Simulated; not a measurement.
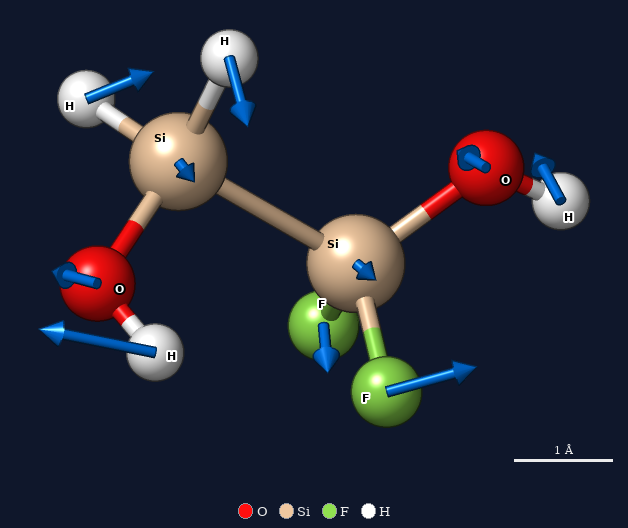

This is a relaxation of Si2H4O2F2. The starting structure is drawn; blue arrows show the displacements, 3 times their true length. The two geometries are superimposed by the best rigid fit.

The picture is a ball-and-stick view, seen at a tilt.

The start comes from PBE-D4/def2-SVP.

Level of theory: RKS PBE0-D4/def2-TZVP. (force threshold 0.005 eV/Å; at most 150 steps)

### Describe the change and its energy.

Over 15 geometry steps the energy falls by 13.5 kJ/mol. The largest force component goes from 1.3 to 0.0028 eV/Å. The atom that moves furthest after the best rigid fit is an H atom (0.42 Å). By element the largest moves are H 0.42 Å, F 0.32 Å, O 0.24 Å, Si 0.10 Å. Among the contacts that change: F–Si 1.645 → 1.597 Å, O–Si 1.687 → 1.649 Å, O–Si 1.656 → 1.622 Å, H–Si 1.508 → 1.489 Å. Among the angles between lasting bonds that change: O–Si–Si 104.9° → 110.5°, Si–Si–F 104.3° → 109.4°, Si–O–H 113.0° → 117.9°. Among other motions, groups turn about O–Si by about 20°. The run took roughly 4 core-minutes on a shared host.

Hardware: 4 threads of Arm Neoverse V2. The machine was shared, and the program was a development build.
